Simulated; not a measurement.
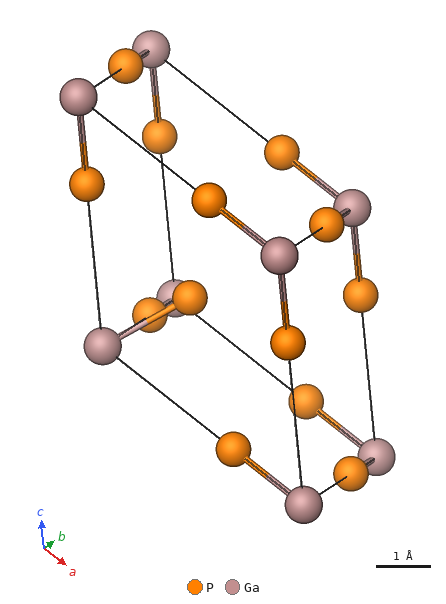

Drawn in the ball-and-stick manner and seen slightly off an axis. Lines trace the edges of the simulation cell.

```
CELL_PARAMETERS angstrom
-3.05463 3.05463 3.05463
3.05463 -3.05463 3.05463
3.05463 3.05463 -3.05463
ATOMIC_POSITIONS crystal
P 0.34960 0.34960 0.34960
P 0.65040 0.00000 0.00000
P 0.00000 0.00000 0.65040
P 0.00000 0.65040 0.00000
Ga 0.00000 0.00000 0.00000
```

Calculation details: DFT, PAW plane waves, PBE; E_cut = 420 eV, an 8×8×8 mesh of k-points, cold smearing of 0.29 eV, no spin polarisation. The pressure of the cell is 34 GPa.

> State the Bader charges by element.

Ga +0.06 e; P -0.01 e. Little charge moves, as in a metallic or covalent solid.

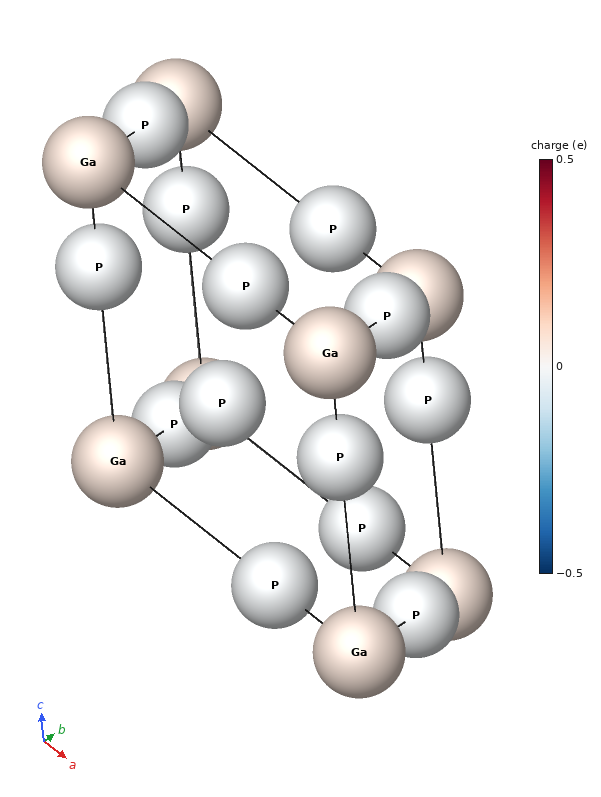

The atoms coloured by those charges.

Note that this is a generated cell, made by putting these elements into a known structure type (the compound may or may not exist in this form), and that it hasn't been relaxed. It was run through an electronic-structure code as a DFT input.

At this level of theory the cell isn't at rest (compressed, at 34 GPa and force components up to 6.9 eV/Å), so its distances can differ from those at equilibrium, the more so the softer the solid.

Timing: the run behind this (5 atoms in its input) needed 54 s of wall time on one thread (processor not recorded). The program was a development build.
